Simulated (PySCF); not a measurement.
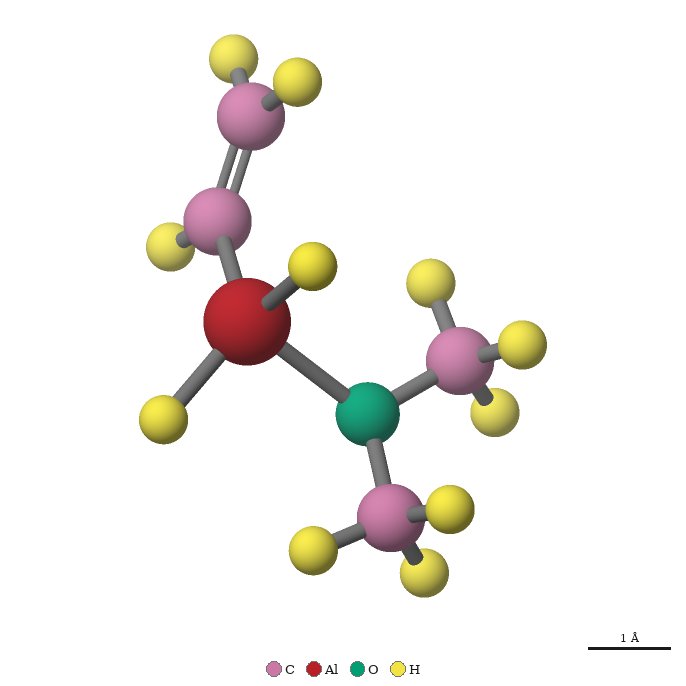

The picture shows a molecular structure as a ball-and-stick model. Multiple sticks mark multiple bonds (one Kekulé form).

The computed structure is the end point of a PBE0-D3(BJ)/def2-SVP optimisation. No frequency run is at hand to confirm it as a minimum.

What is the molecular formula?

C₄H₁₁AlO, 17 atoms: 4 carbon, 11 hydrogen, 1 aluminium and 1 oxygen.

Give the symmetry (Schoenflies symbol).

C1.

Name functional groups in it.

Among them: alkene.

How many bonds of each kind are drawn?

9 C–H, 2 C–O, 2 Al–H, 1 C–C, 1 C–Al, 1 Al–O.

Cost: the PBE0-D3(BJ)/def2-SVP geometry optimisation behind this (17 atoms in its input) took 2 min on one thread (processor not recorded).
